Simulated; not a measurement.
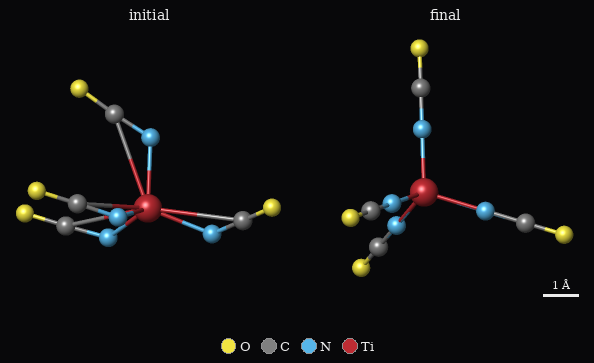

The structure of TiC4N4O4 (coarse preliminary run) before (left) and after (right) a relaxation, at one scale.

A ball-and-stick model, seen from a free direction.

The start comes from a force field.

Theory: RKS PBE-D4/def2-SVP.

Input
```yaml
crystal:
  periodic: [false, false, false]
  atoms:
    - {symbol: O, position_ang: [-1.996900, -1.851600, 1.923700]}
    - {symbol: C, position_ang: [-1.446400, -0.741100, 1.748600]}
    - {symbol: N, position_ang: [-0.856600, 0.358900, 1.568000]}
    - {symbol: Ti, position_ang: [0.580000, 0.561500, 0.028500]}
    - {symbol: N, position_ang: [1.317600, 2.427800, 0.036600]}
    - {symbol: C, position_ang: [0.560600, 3.465100, -0.061300]}
    - {symbol: O, position_ang: [-0.148600, 4.439800, -0.167500]}
    - {symbol: N, position_ang: [2.036800, -0.824200, 0.230600]}
    - {symbol: C, position_ang: [1.714800, -2.060800, 0.290800]}
    - {symbol: O, position_ang: [1.431600, -3.281400, 0.283000]}
    - {symbol: N, position_ang: [-0.481500, 0.245300, -1.724000]}
    - {symbol: C, position_ang: [-1.030000, -0.855700, -1.948200]}
    - {symbol: O, position_ang: [-1.661000, -1.918300, -2.194000]}
basis:
  gaussian: {orbitals: def2-SVP}
hamiltonian: {xc: pbe, dispersion: d4}
relax: {f_tol: 0.03, max_steps: 200}
```

Launched with:
```bash
dft run in.yaml --threads 4 --pin off --events-out ev --progress --plain --max-ram 46080MiB --backend cuda --devices 0, --max-vram 37GiB
```

Q: What changed between the two?

A: O10 moves most after the best rigid fit: 2.32 Å. Largest moves by element: O 2.32 Å, N 1.06 Å, C 0.93 Å, Ti 0.81 Å. Some distances before and after: N3–Ti4 2.115 → 1.875 Å, Ti4–C9 2.869 → 3.098 Å, Ti4–N11 2.073 → 1.875 Å, Ti4–C6 2.905 → 3.098 Å. Bond angles that change, for instance: Ti4–N8–C9 119.1° → 179.8°, C2–N3–Ti4 120.4° → 179.8°, Ti4–N11–C12 120.7° → 179.8°. After 20 accepted moves (22 points after the start) the energy has fallen by 245.3 kJ/mol. The largest force component goes from 5.7 to 0.00073 eV/Å. The line search rejected the trial steps at points 10, 18 of the run, counted from 0. The forces were under the threshold at step 17 (counted from 0), but the run went on from there.

Cost: the run behind this (13 atoms in its input) took 21 s on one NVIDIA H100 GPU, with 4 threads of AMD EPYC 7R13. The host and GPU were shared, so the time is rough. The program was a development build.
